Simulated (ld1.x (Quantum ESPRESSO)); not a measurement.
# A PAW potential for Cr, from input to tests

Do these settings give a usable potential? It is generated, then checked for transferability, scattering, ghosts and hardness.

Program: ld1.x (Quantum ESPRESSO) 7.5. Reference atom: PBE, scalar-relativistic, spherical and spin-unpolarised. All values are calculated.

### Step 1. Starting point

The settings as typed:

* element: chromium (Cr, Z = 24)
* type: PAW
* frozen core: [Ar]
* valence charge: 6
* reference configuration: 3d5 4s1 4p0
* partial waves: 4s (bound): rcut 2.70, rcutus 3.10 bohr; 4s channel at 0.55 Ry: rcut 2.70, rcutus 3.10 bohr; 4p (bound, empty): rcut 2.35, rcutus 2.85 bohr; 4p channel at 0.6 Ry: rcut 2.35, rcutus 2.85 bohr; 3d (bound): rcut 0.90, rcutus 1.05 bohr; 3d channel at 0.8 Ry: rcut 0.90, rcutus 1.05 bohr
* local potential: all-electron potential smoothed inside 3.05 bohr (lloc = -1)
* core correction: a·sin(br)/r model core inside 0.60 bohr
* augmentation charge: PSQ, inside the norm-conserving radii

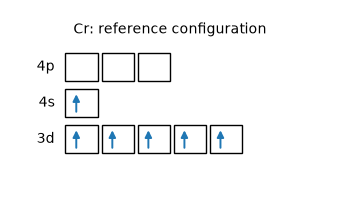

The outer shells as boxes. The arrows follow Hund's rule for the drawing; the calculation itself is spin-unpolarised.

An earlier all-electron run gives the scale for the radii.

All-electron outer shells of the reference configuration (PBE, scalar-relativistic, ld1.x):

```
shell  level (eV)  outermost node (bohr)  outermost maximum (bohr)
   3s      -73.99                   0.36                      0.78
   3p      -45.44                   0.33                      0.80
   4s       -4.01                   1.12                      2.74
   3d       -2.91                      –                      0.84
   4p       -0.99                   1.25                      3.94
```

### Step 2. Generating the potential

The input, Cr.in:

```
 &input
   title='Cr', zed=24., rel=1, dft='PBE', iswitch=3,
   config='[Ar] 3d5 4s1 4p0',
   nld=3, rlderiv=3.35, eminld=-2.0, emaxld=5.0, deld=0.02
 /
 &inputp
   pseudotype=3, lpaw=.true., tm=.true., lloc=-1, rcloc=3.05,
   nlcc=.true., rcore=0.60,
   which_augfun='PSQ', rmatch_augfun_nc=.true.,
   file_pseudopw='Cr.UPF', file_wfcaegen='ae.wfc', file_wfcncgen='nc.wfc', file_beta='beta', file_chi='chi', file_wfcusgen='us.wfc'
 /
6
4S  1  0   1.00   0.00  2.70  3.10  0.0
4S  1  0   0.00   0.55  2.70  3.10  0.0
4P  2  1   0.00   0.00  2.35  2.85  0.0
4P  2  1   0.00   0.60  2.35  2.85  0.0
3D  3  2   5.00   0.00  0.90  1.05  0.0
3D  3  2   0.00   0.80  0.90  1.05  0.0
 &test
   configts(1)='3d5 4s1 4p0'
 /
```

Started as:

```console
$ ld1.x < Cr.in > Cr.out
```

The output, Cr.out (without the banner and most projector matrices):

```text
     Program LD1 v.7.5
     --------------------------- All-electron run ----------------------------

     Cr
     scalar relativistic calculation

     atomic number is 24.00
     dft =PBE   lsd =0 sic =0 latt =0  beta=0.20 tr2=1.0E-14
     Exchange-correlation= PBE
                           (   1   4   3   4   0   0   0)
     mesh =1183 r(mesh) =  99.18097 a.u. xmin = -7.00 dx = 0.01250
     1 Ry =  13.60569312 eV, c = 137.03599908

     n l     nl                  e(Ry)          e(Ha)          e(eV)
     1 0     1S 1( 2.00)      -432.2430      -216.1215     -5880.9659
     2 0     2S 1( 2.00)       -49.0343       -24.5172      -667.1462
     2 1     2P 1( 6.00)       -41.2106       -20.6053      -560.6988
     3 0     3S 1( 2.00)        -5.4382        -2.7191       -73.9910
     3 1     3P 1( 6.00)        -3.3400        -1.6700       -45.4429
     3 2     3D 1( 5.00)        -0.2141        -0.1070        -2.9129
     4 0     4S 1( 1.00)        -0.2945        -0.1473        -4.0069
     4 1     4P 1( 0.00)        -0.0727        -0.0363        -0.9885

     final scf error:  2.9E-15 reached in  30 iterations

     Etot =   -2101.058399 Ry,   -1050.529200 Ha,  -28586.355814 eV

     Ekin =    2122.324354 Ry,    1061.162177 Ha,   28875.693865 eV
     Encl =   -5013.937674 Ry,   -2506.968837 Ha,  -68218.097330 eV
     Eh   =     887.776586 Ry,     443.888293 Ha,   12078.815786 eV
     Exc  =     -97.221665 Ry,     -48.610832 Ha,   -1322.768135 eV

     normalization and overlap integrals

     s(1S/1S) =  1.000000  <r> =   0.0636  <r2> =    0.0054  r(max) =   0.0417
     s(2S/2S) =  1.000000  <r> =   0.2931  <r2> =    0.1015  r(max) =   0.2428
     s(2P/2P) =  1.000000  <r> =   0.2598  <r2> =    0.0831  r(max) =   0.1988
     s(3S/3S) =  1.000000  <r> =   0.9019  <r2> =    0.9400  r(max) =   0.7764
     s(3P/3P) =  1.000000  <r> =   0.9660  <r2> =    1.1034  r(max) =   0.7961
     s(3D/3D) =  1.000000  <r> =   1.5165  <r2> =    3.3298  r(max) =   0.8369
     s(4S/4S) =  1.000000  <r> =   3.4357  <r2> =   13.7956  r(max) =   2.7441
     s(4P/4P) =  1.000000  <r> =   5.2574  <r2> =   33.3166  r(max) =   3.9430

     ------------------------ End of All-electron run ------------------------

     --------------------- Generating PAW atomic setup --------------------

      Generating local potential from pseudized AE potential:
      Matching radius rcloc =   3.0500

      Local pseudo, rcloc= 3.071 Estimated cut-off energy=     2.55 Ry

      Computing core charge for nlcc:

       r > 0.60 : true rho core
       r < 0.60 : rho core = a sin(br)/r    a=  14.62  b=   2.71

      Integrated core pseudo-charge :   9.10
      Wfc-us  4S rcutus= 3.071  Estimated cut-off energy=     4.85 Ry
      Wfc-us  4S rcutus= 3.071  Estimated cut-off energy=     7.06 Ry
      Wfc-us  4P rcutus= 2.849  Estimated cut-off energy=     8.81 Ry
      Wfc-us  4P rcutus= 2.849  Estimated cut-off energy=     9.81 Ry
      Wfc-us  3D rcutus= 1.048  Estimated cut-off energy=   102.19 Ry
      Wfc-us  3D rcutus= 1.048  Estimated cut-off energy=   105.41 Ry

     Required augmentation: PSQ   radius:    3.100000

     Q pseudized with Bessel functions
     Expected ecutrho=     648.0260 due to l1=  2   l2=  2

     Estimated PAW energy = -109.157454 Ryd

     The PAW screened D coefficients
     0.37991     0.36552     0.00000     0.00000     0.00000     0.00000
     0.36552     0.35838     0.00000     0.00000     0.00000     0.00000
     0.00000     0.00000     0.04447     0.07196     0.00000     0.00000
     0.00000     0.00000     0.07196     0.11601     0.00000     0.00000
     0.00000     0.00000     0.00000     0.00000    -5.27607    -4.00657
     0.00000     0.00000     0.00000     0.00000    -4.00657    -3.13784

     The PAW descreened D coefficients (US)
     0.12629     0.08916     0.00000     0.00000     0.00000     0.00000
     0.08916     0.06173     0.00000     0.00000     0.00000     0.00000
     0.00000     0.00000     0.04384     0.06350     0.00000     0.00000
     0.00000     0.00000     0.06350     0.09013     0.00000     0.00000
     0.00000     0.00000     0.00000     0.00000    -5.04235    -3.80179
     0.00000     0.00000     0.00000     0.00000    -3.80179    -2.93825

     ------------------- End of pseudopotential generation -------------------

     [... the all-electron block is printed once more ...]


     Computing logarithmic derivative in   3.33081
     Computing logarithmic derivative in   3.33081
     Computing the partial wave expansion
     R is outside the sphere for l=    0 j= 0.00
     R is outside the sphere for l=    0 j= 0.00
     R is outside the sphere for l=    1 j= 0.00
     R is outside the sphere for l=    1 j= 0.00
     R is outside the sphere for l=    2 j= 0.00
     R is outside the sphere for l=    2 j= 0.00

     ---------------------- Testing the pseudopotential ----------------------

     Cr
     scalar relativistic calculation

     atomic number is 24.00   valence charge is  6.00
     dft = SLA  PW   PBX  PBC   lsd =0 sic =0 latt =0  beta=0.20 tr2=1.0E-14
     mesh =1183 r(mesh) =  99.18097 xmin = -7.00 dx = 0.01250

     n l     nl             e AE (Ry)        e PS (Ry)    De AE-PS (Ry)
     3 2     3D   1( 5.00)       -0.21409       -0.21411        0.00002
     1 0     4S   1( 1.00)       -0.29450       -0.29451        0.00001
     2 1     4P   1( 0.00)       -0.07265       -0.07266        0.00001

     eps = 1.7E-15  iter =  6

     Etot =   -2101.058399 Ry,   -1050.529200 Ha,  -28586.355814 eV
     Etotps =  -109.157456 Ry,     -54.578728 Ha,   -1485.162851 eV

     Ekin =      48.517709 Ry,      24.258855 Ha,     660.117064 eV
     Encl =     -80.010040 Ry,     -40.005020 Ha,   -1088.592050 eV
     Ehrt =      19.556521 Ry,       9.778260 Ha,     266.080017 eV
     Ecxc =     -97.221646 Ry,     -48.610823 Ha,   -1322.767883 eV
     (Ecc =     -14.680699 Ry,      -7.340350 Ha,    -199.741091 eV)

     ---------------------- End of pseudopotential test ----------------------
```

Run time: 2.4 s. Hardware: 1 thread of AMD EPYC 9R45, shared host. (Generation and the later configuration tests together.)

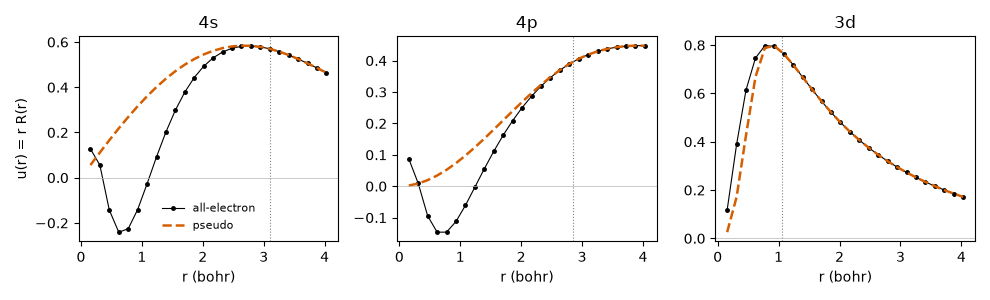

Bound waves of the atom and their pseudo partners (4s, 4p, 3d), with the matching radii dotted. The curves join 26 sampled radii, too few to resolve the innermost nodes.

### Step 3. Configuration tests

The input, Cr.test.in:

```
 &input
   title='Cr', zed=24., rel=1, dft='PBE', iswitch=2,
   config='[Ar] 3d5 4s1 4p0'
 /
 &test
   file_pseudo='Cr.UPF', nconf=8,
   configts(1)='3d5 4s1 4p0',
   configts(2)='3d5 4s0 4p0',
   configts(3)='3d4 4s0 4p0',
   configts(4)='3d3 4s0 4p0',
   configts(5)='3d4 4s1 4p0',
   configts(6)='3d5.5 4s0.5 4p0',
   configts(7)='3d2 4s0 4p0',
   configts(8)='3d5 4s0 4p1'
 /
```

Started as:

```console
$ ld1.x < Cr.test.in > Cr.test.out
```

Cr.test.out, the pseudopotential blocks, each with the warnings that came before it:

```text
     ---------------------- Testing the pseudopotential ----------------------

     Cr
     scalar relativistic calculation

     atomic number is 24.00   valence charge is  6.00
     dft =SLA  PW   PBX  PBC   lsd =0 sic =0 latt =0  beta=0.20 tr2=1.0E-14
     mesh =1183 r(mesh) =  99.18097 xmin = -7.00 dx = 0.01250

     n l     nl             e AE (Ry)        e PS (Ry)    De AE-PS (Ry)
     3 2     3D   1( 5.00)       -0.21409       -0.21411        0.00002
     1 0     4S   1( 1.00)       -0.29450       -0.29451        0.00001
     2 1     4P   1( 0.00)       -0.07265       -0.07266        0.00001

     eps = 1.7E-15  iter =  6

     Etot =   -2101.058399 Ry,   -1050.529200 Ha,  -28586.355814 eV
     Etotps =  -109.157456 Ry,     -54.578728 Ha,   -1485.162851 eV

     Ekin =      48.517709 Ry,      24.258855 Ha,     660.117064 eV
     Encl =     -80.010040 Ry,     -40.005020 Ha,   -1088.592050 eV
     Ehrt =      19.556521 Ry,       9.778260 Ha,     266.080017 eV
     Ecxc =     -97.221646 Ry,     -48.610823 Ha,   -1322.767883 eV
     (Ecc =     -14.680699 Ry,      -7.340350 Ha,    -199.741091 eV)

     ---------------------- End of pseudopotential test ----------------------

     ---------------------- Testing the pseudopotential ----------------------

     Cr
     [...]
     n l     nl             e AE (Ry)        e PS (Ry)    De AE-PS (Ry)
     3 2     3D   1( 5.00)       -0.72577       -0.72379       -0.00197
     1 0     4S   1( 0.00)       -0.73147       -0.73258        0.00112
     2 1     4P   1( 0.00)       -0.44104       -0.44183        0.00079

     eps = 1.3E-15  iter =  9

     Etot =   -2100.551196 Ry,   -1050.275598 Ha,  -28579.454958 eV
     Etotps =  -108.649645 Ry,     -54.324822 Ha,   -1478.253722 eV
     dEtot_ae =       0.507204 Ry
     dEtot_ps =       0.507812 Ry,   Delta E=      -0.000608 Ry

     [...]
     ---------------------- End of pseudopotential test ----------------------

     Warning: n=3, l=2 expected 0 nodes, found 1
     ---------------------- Testing the pseudopotential ----------------------

     Cr
     [...]
     n l     nl             e AE (Ry)        e PS (Ry)    De AE-PS (Ry)
     3 2     3D   1( 4.00)       -1.67988       -1.70337        0.02349  !
     1 0     4S   1( 0.00)       -1.37009       -1.37357        0.00348
     2 1     4P   1( 0.00)       -0.98872       -0.99067        0.00195

     eps = 3.8E-15  iter = 10

     Etot =   -2099.371357 Ry,   -1049.685678 Ha,  -28563.402430 eV
     Etotps =  -107.463086 Ry,     -53.731543 Ha,   -1462.109764 eV
     dEtot_ae =       1.687043 Ry
     dEtot_ps =       1.694371 Ry,   Delta E=      -0.007328 Ry

     [...]
     ---------------------- End of pseudopotential test ----------------------

     ---------------------- Testing the pseudopotential ----------------------

     Cr
     [...]
     n l     nl             e AE (Ry)        e PS (Ry)    De AE-PS (Ry)
     3 2     3D   1( 3.00)       -2.87533       -2.98424        0.10891  !
     1 0     4S   1( 0.00)       -2.13084       -2.16369        0.03286  !
     2 1     4P   1( 0.00)       -1.66504       -1.68468        0.01964  !

     eps = 6.1E-16  iter =  9

     Etot =   -2097.111372 Ry,   -1048.555686 Ha,  -28532.653770 eV
     Etotps =  -105.142523 Ry,     -52.571262 Ha,   -1430.536907 eV
     dEtot_ae =       3.947027 Ry
     dEtot_ps =       4.014933 Ry,   Delta E=      -0.067905 Ry

     [...]
     ---------------------- End of pseudopotential test ----------------------

     ---------------------- Testing the pseudopotential ----------------------

     Cr
     [...]
     n l     nl             e AE (Ry)        e PS (Ry)    De AE-PS (Ry)
     3 2     3D   1( 4.00)       -1.01463       -1.03057        0.01593  !
     1 0     4S   1( 1.00)       -0.83821       -0.83878        0.00058
     2 1     4P   1( 0.00)       -0.51648       -0.51634       -0.00014

     eps = 9.8E-15  iter = 12

     Etot =   -2100.471365 Ry,   -1050.235683 Ha,  -28578.368807 eV
     Etotps =  -108.565089 Ry,     -54.282545 Ha,   -1477.103288 eV
     dEtot_ae =       0.587034 Ry
     dEtot_ps =       0.592367 Ry,   Delta E=      -0.005333 Ry

     [...]
     ---------------------- End of pseudopotential test ----------------------

     ---------------------- Testing the pseudopotential ----------------------

     Cr
     [...]
     n l     nl             e AE (Ry)        e PS (Ry)    De AE-PS (Ry)
     3 2     3D   1( 5.50)       -0.14274       -0.14219       -0.00055
     1 0     4S   1( 0.50)       -0.27284       -0.27439        0.00155
     2 1     4P   1( 0.00)       -0.06427       -0.06516        0.00089

     eps = 5.3E-15  iter = 15

     Etot =   -2101.005039 Ry,   -1050.502520 Ha,  -28585.629816 eV
     Etotps =  -109.103452 Ry,     -54.551726 Ha,   -1484.428084 eV
     dEtot_ae =       0.053360 Ry
     dEtot_ps =       0.054004 Ry,   Delta E=      -0.000645 Ry

     [...]
     ---------------------- End of pseudopotential test ----------------------

     Warning: n=1, l=0 expected 0 nodes, found 1
     ---------------------- Testing the pseudopotential ----------------------

     Cr
     [...]
     n l     nl             e AE (Ry)        e PS (Ry)    De AE-PS (Ry)
     3 2     3D   1( 2.00)       -4.26285       -4.52217        0.25933  !
     1 0     4S   1( 0.00)       -2.99021       -3.14366        0.15344  !
     2 1     4P   1( 0.00)       -2.44832       -2.52100        0.07267  !

     eps = 1.5E-17  iter =  7

     Etot =   -2093.556959 Ry,   -1046.778479 Ha,  -28484.293517 eV
     Etotps =  -101.408870 Ry,     -50.704435 Ha,   -1379.737965 eV
     dEtot_ae =       7.501440 Ry
     dEtot_ps =       7.748586 Ry,   Delta E=      -0.247146 Ry

     [...]
     ---------------------- End of pseudopotential test ----------------------

     ---------------------- Testing the pseudopotential ----------------------

     Cr
     [...]
     n l     nl             e AE (Ry)        e PS (Ry)    De AE-PS (Ry)
     3 2     3D   1( 5.00)       -0.31390       -0.31317       -0.00073
     1 0     4S   1( 0.00)       -0.36372       -0.36412        0.00040
     2 1     4P   1( 1.00)       -0.12692       -0.12706        0.00014

     eps = 1.4E-15  iter = 10

     Etot =   -2100.829013 Ry,   -1050.414507 Ha,  -28583.234855 eV
     Etotps =  -108.927909 Ry,     -54.463954 Ha,   -1482.039698 eV
     dEtot_ae =       0.229386 Ry
     dEtot_ps =       0.229547 Ry,   Delta E=      -0.000161 Ry

     [...]
     ---------------------- End of pseudopotential test ----------------------
```

Excitation and ionisation energies from 3d5 4s1 4p0, with the error of the potential. A star marks tests that logged a warning.

| valence configuration | charge | ΔE all-electron (eV) | error AE − PS (meV) |
| --- | --- | --- | --- |
| 3d5 4s0 4p0 | +1 | 6.901 | -8.3 |
| 3d4 4s0 4p0 * | +2 | 22.953 | -100 |
| 3d3 4s0 4p0 | +3 | 53.702 | -924 |
| 3d4 4s1 4p0 | +1 | 7.987 | -73 |
| 3d5.5 4s0.5 4p0 | 0 | 0.726 | -8.8 |
| 3d2 4s0 4p0 * | +4 | 102.062 | -3363 |
| 3d5 4s0 4p1 | 0 | 3.121 | -2.2 |

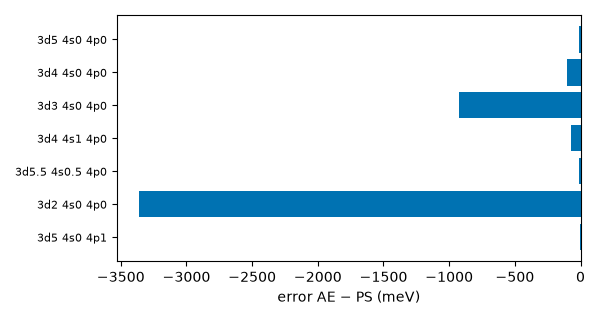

Error of the potential in each test configuration.

### Step 4. Does it scatter like the atom?

Taken from the files of the generation run. The phase is arctan(r·u′/u) with u = r·R, unwrapped, with energies in Ry. A pole is an energy at which the radial function vanishes at the test radius. The pseudo phase is shifted by a multiple of π to meet the all-electron one at the reference energy. Levels narrower than the energy grid can be missing from the poles. The last column is the largest difference on the grid between −1 and +1 Ry.

```tsv
channel	radius (bohr)	reference (Ry)	poles AE	poles PS	window around the reference with phases within 0.05 rad (Ry)	largest difference near zero (rad)
s	3.33	-0.29	0.61	0.61, 3.78	below 2.2	0.000
p	3.33	-0.07	1.30	1.29, 4.70	below 2.7	0.000
d	3.33	-0.21	-0.13, 2.57	-0.13, 2.59	below 4.1	0.000
```

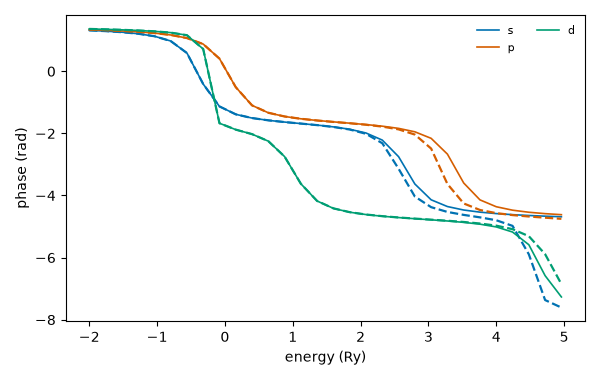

All-electron (solid) and pseudo (dashed) phases against energy.

### Step 5. Cutoff and ghost test in a Bessel basis

A separate test, outside the generator: the pseudo-atom's Hamiltonian at the reference potential is diagonalised in spherical Bessel functions j_l(qr) that vanish at 20 bohr, with q² up to the cutoff.

All-electron valence levels (Ry): 4s -0.2945, 4p -0.0727, 3d -0.2141. The lowest levels of each channel (Ry) by cutoff; the last column sums, over occupied levels, occupation times the distance from the level at 400 Ry. A positive value at high cutoff is not a bound level.

```tsv
cutoff (Ry)	s #1	p #1	d #1	f #1	Σ f·Δε (mRy)
8	-0.2945	-0.0726	0.0490	0.1052	1315.6
21	-0.2945	-0.0726	0.0473	0.1052	1307.5
40	-0.2945	-0.0726	0.0195	0.1052	1168.3
70	-0.2945	-0.0726	-0.1943	0.1052	99.2
90	-0.2945	-0.0726	-0.2125	0.1052	8.1
110	-0.2945	-0.0726	-0.2135	0.1052	3.5
160	-0.2945	-0.0726	-0.2140	0.1052	0.6
200	-0.2945	-0.0726	-0.2141	0.1052	0.3
400	-0.2945	-0.0726	-0.2142	0.1052	0.0
```

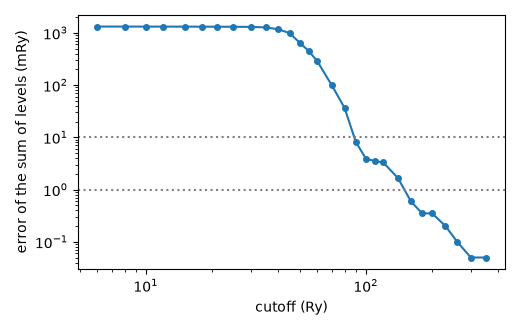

Occupation-weighted error of the valence levels against the cutoff; the dotted lines mark 10 and 1 mRy.

The sum stays within 10 mRy from 90 Ry and within 1 mRy from 160 Ry. The sum leaves out empty levels, which can need more. Ghost test: no level below the all-electron spectrum of its channel (s, p, d, f tested).

### Step 6. Outcome

| quantity | value |
| --- | --- |
| cutoffs for 10 and 1 mRy, occupied levels | 90 Ry and 160 Ry |
| bound ghosts | none found |
| largest test error (AE − PS) | -3363 meV, for 3d2 4s0 4p0 (one of 2 tests with a warning) |
| largest phase difference near zero energy, channels read | 0.000 rad |
| lowest eigenvalue of the overlap (Bessel basis) | 0.411 (s) |
| density cutoff estimated by the generator | 648 Ry |

**Reading.** The worst unpolarised test, 3d2 4s0 4p0, is off by 3363 meV on 102.1 eV; by total energies transferability rates as poor. That test lies far up in energy; among those under 40 eV, nearer to bonding, the largest error is 100 meV. The potential is hard: the looser tolerance needs 90 Ry. The slowest occupied level is 3d: taken alone it needs 100 Ry to come within 1 mRy, against 6 Ry or less for 4s. No bound ghost shows below the valence levels. Near zero energy the phases of the channels with partial waves agree within 0.001 rad. All of this concerns the isolated atom, not yet a solid.
